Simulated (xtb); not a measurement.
# GaNH4Se (SMILES [NH2][GaH][SeH]): GFN0-xTB

Aim: the electronic atomisation energy of GaNH4Se at GFN0-xTB, from 5 runs. 

The calculation is run with xtb 6.7.1.

7 further runs of the same task are left out: 7 set aside as unsound or not needed.

### Step 1. The structure to begin with

The species is GaNH4Se (7 atoms), meant as a singlet with charge 0. SMILES: `[NH2][GaH][SeH]`. Geometry: a GFN2-xTB relaxation, a rough one for these elements and not checked as a minimum. This is one conformer, not always the lowest.

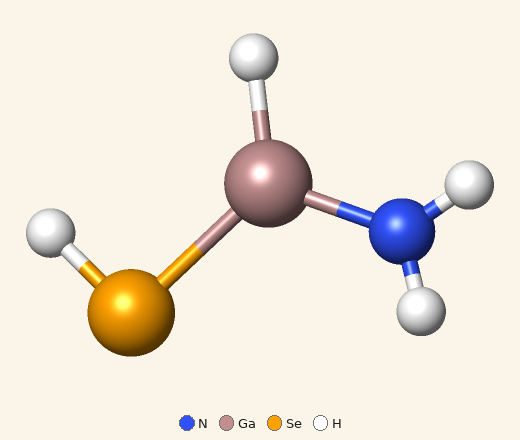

The structure, seen from a chosen angle (nitrogen blue, gallium pink, selenium orange, hydrogen white).

### Step 2. Energy and forces at GFN0-xTB

Input file detailed.inp:

```
$chrg 0
$spin 0
$end
```

Input file struc.tmol:

```
$coord
     -2.085652929227      0.913096766158     -1.690530093829  n
      0.171813899251      0.286765939412      0.804720972911  ga
      3.258246886819     -2.734433702333      0.080936969918  se
     -2.098106224388      0.023338117639     -3.387504153743  h
     -3.530216270675      2.165248193596     -1.642587742047  h
     -0.091330463603      1.830086368133      3.276879586407  h
      4.375226204562     -2.484082785343      2.558084460383  h
$end
```

Started as:

```sh
xtb --grad -I detailed.inp --gfn 0 -- struc.tmol > xtb.out 2> xtb.err
```

What it wrote:

```text
* xtb version 6.7.1
[...]
          :  # basis functions                  32          :
[...]
          :  # electrons                        18          :
[...]
 Zeroth order Hamiltonian       ...        0 min,  0.000 sec ( 11.439%)
[...]
         ::                     SUMMARY                     ::
         :::::::::::::::::::::::::::::::::::::::::::::::::::::
         :: total energy              -9.652574824955 Eh    ::
         :: gradient norm              0.024439822410 Eh/a0 ::
         :: HOMO-LUMO gap              4.631081080082 eV    ::
         ::.................................................::
         :: H0 energy                 -9.594126002711 Eh    ::
         :: repulsion energy           0.063429208613 Eh    ::
         :: electrostat energy        -0.120506350026 Eh    ::
         :: -> Gsolv                   0.000000000000 Eh    ::
         ::    -> Gsasa                0.000000000000 Eh    ::
         ::    -> Gshift               0.000000000000 Eh    ::
         :: dispersion energy         -0.001371680831 Eh    ::
         :: short-range corr.          0.000000000000 Eh    ::
         :: add. restraining           0.000000000000 Eh    ::
         :: total charge              -0.000000000000 e     ::
         :::::::::::::::::::::::::::::::::::::::::::::::::::::
[...]
         9        2.0000           -0.4103816             -11.1671 (HOMO)
        10                         -0.2401925              -6.5360 (LUMO)
[...]
          | TOTAL ENERGY               -9.652574824955 Eh   |
          | GRADIENT NORM               0.024439822410 Eh/α |
          | HOMO-LUMO GAP               4.631081080082 eV   |
           -------------------------------------------------
[...]
```

Standard error:

```text
normal termination of xtb
```

Run time: 0.043 s. Hardware: 1 thread of Intel Xeon Platinum 8488C (Sapphire Rapids), shared host.

### Step 3. The Ga atom: the energy at GFN0-xTB

Input file .CHRG:

```
0
```

Input file .UHF:

```
1
```

Input file coord:

```
$coord angs
     0.0000000     0.0000000     0.0000000  Ga
$end
```

Started as:

```sh
xtb coord --json --gfn 0 | tee run.log
```

What it wrote:

```text
* xtb version 6.7.1
[...]
          :  # basis functions                  10          :
[...]
          :  # electrons                         3          :
[...]
 Zeroth order Hamiltonian       ...        0 min,  0.000 sec ( 18.104%)
[...]
         ::                     SUMMARY                     ::
         :::::::::::::::::::::::::::::::::::::::::::::::::::::
         :: total energy              -0.997318533910 Eh    ::
         :: gradient norm              0.000000000000 Eh/a0 ::
         :: HOMO-LUMO gap              0.000000000000 eV    ::
         ::.................................................::
         :: H0 energy                 -0.997318533910 Eh    ::
         :: repulsion energy           0.000000000000 Eh    ::
         :: electrostat energy         0.000000000000 Eh    ::
         :: -> Gsolv                   0.000000000000 Eh    ::
         ::    -> Gsasa                0.000000000000 Eh    ::
         ::    -> Gshift               0.000000000000 Eh    ::
         :: dispersion energy          0.000000000000 Eh    ::
         :: short-range corr.          0.000000000000 Eh    ::
         :: add. restraining           0.000000000000 Eh    ::
         :: total charge               0.000000000000 e     ::
         :::::::::::::::::::::::::::::::::::::::::::::::::::::
[...]
         2        0.3333           -0.1704421              -4.6380 (HOMO)
         3        0.3333           -0.1704421              -4.6380 (LUMO)
[...]
          | TOTAL ENERGY               -0.997318533910 Eh   |
          | GRADIENT NORM               0.000000000000 Eh/α |
          | HOMO-LUMO GAP               0.000000000000 eV   |
           -------------------------------------------------
[...]
```

Standard error:

```text
normal termination of xtb
```

Run time: 0.039 s. Hardware: 1 thread of Intel Xeon Platinum 8488C (Sapphire Rapids), shared host.

### Step 4. The H atom: the energy at GFN0-xTB

Input file xtb.inp:

```
$chrg 0
$spin 1
$end
```

Input file coord:

```
$coord
      0.000000000000      0.000000000000      0.000000000000  h
$end
```

Run the same way, it converges to -0.43814 Eh (log not shown).

### Step 5. The N atom: a single-point energy at GFN0-xTB

Input file xcontrol:

```
$chrg 0
$spin 3
$end
```

Input file struc.tmol:

```
$coord
      0.000000000000      0.000000000000      0.000000000000  n
$end
```

Run the same way, it converges to -2.65700 Eh (log not shown).

### Step 6. The Se atom: a single-point energy at GFN0-xTB

Input file xcontrol:

```
$chrg 0
$spin 2
$end
```

Input file in.coord:

```
$coord angs
     0.0000000     0.0000000     0.0000000  Se
$end
```

Started as:

```sh
xtb in.coord --sp --json --gfn 0 --input xcontrol -P 1 > in.out 2> xtb.err
```

What it wrote:

```text
* xtb version 6.7.1
[...]
          :  # basis functions                  10          :
[...]
          :  # electrons                         6          :
[...]
 Zeroth order Hamiltonian       ...        0 min,  0.000 sec ( 21.773%)
[...]
         ::                     SUMMARY                     ::
         :::::::::::::::::::::::::::::::::::::::::::::::::::::
         :: total energy              -3.190436704497 Eh    ::
         :: gradient norm              0.000000000000 Eh/a0 ::
         :: HOMO-LUMO gap             11.255007100000 eV    ::
         ::.................................................::
         :: H0 energy                 -3.190436704497 Eh    ::
         :: repulsion energy           0.000000000000 Eh    ::
         :: electrostat energy         0.000000000000 Eh    ::
         :: -> Gsolv                   0.000000000000 Eh    ::
         ::    -> Gsasa                0.000000000000 Eh    ::
         ::    -> Gshift               0.000000000000 Eh    ::
         :: dispersion energy          0.000000000000 Eh    ::
         :: short-range corr.          0.000000000000 Eh    ::
         :: add. restraining           0.000000000000 Eh    ::
         :: total charge               0.000000000000 e     ::
         :::::::::::::::::::::::::::::::::::::::::::::::::::::
[...]
         4        1.3333           -0.4170136             -11.3475 (HOMO)
         5                         -0.0033997              -0.0925 (LUMO)
[...]
          | TOTAL ENERGY               -3.190436704497 Eh   |
          | GRADIENT NORM               0.000000000000 Eh/α |
          | HOMO-LUMO GAP              11.255007100000 eV   |
           -------------------------------------------------
[...]
```

Standard error:

```text
normal termination of xtb
```

It took 0.039 s on 1 thread of Intel Xeon Platinum 8488C (Sapphire Rapids), shared host.

### Step 7. Outcome

At GFN0-xTB:

```
                                quantity         value
                  molecule: total energy   -9.65257 Eh
                 molecule: dipole moment        1.89 D
                   molecule: HOMO energy     -11.17 eV
                   molecule: LUMO energy      -6.54 eV
                 molecule: HOMO–LUMO gap       4.63 eV
             molecule: dispersion energy  -3.60 kJ/mol
      molecule: largest force on an atom    0.995 eV/Å
molecule: mean polarisability (D4 model)    79.6 bohr³
                   Ga atom: total energy   -0.99732 Eh
                  Ga atom: dipole moment        0.00 D
    Ga atom: HOMO energy (partly filled)      -4.64 eV
                    Ga atom: LUMO energy      -4.64 eV
 Ga atom: mean polarisability (D4 model)    56.3 bohr³
                    H atom: total energy   -0.43814 Eh
                   H atom: dipole moment        0.00 D
     H atom: HOMO energy (partly filled)     -11.92 eV
  H atom: mean polarisability (D4 model)     5.0 bohr³
                    N atom: total energy   -2.65700 Eh
                   N atom: dipole moment        0.00 D
     N atom: HOMO energy (partly filled)     -11.54 eV
  N atom: mean polarisability (D4 model)     7.5 bohr³
                   Se atom: total energy   -3.19044 Eh
                  Se atom: dipole moment        0.00 D
    Se atom: HOMO energy (partly filled)     -11.35 eV
                    Se atom: LUMO energy      -0.09 eV
 Se atom: mean polarisability (D4 model)    25.7 bohr³
           electronic atomisation energy     28.715 eV
```

**Reading.** The method runs without spin polarisation, so open shells lack the exchange term that lowers high spin: such energies come out too high. The largest force (molecule) is 0.99 eV/Å: the shape isn't a stationary point for this species at this level. Taking the molecule apart into free atoms costs 28.72 eV (2771 kJ/mol), before zero-point energy and without spin-orbit coupling. Tight-binding and semi-empirical models aren't fitted to free atoms, so this value can be far from the true one.
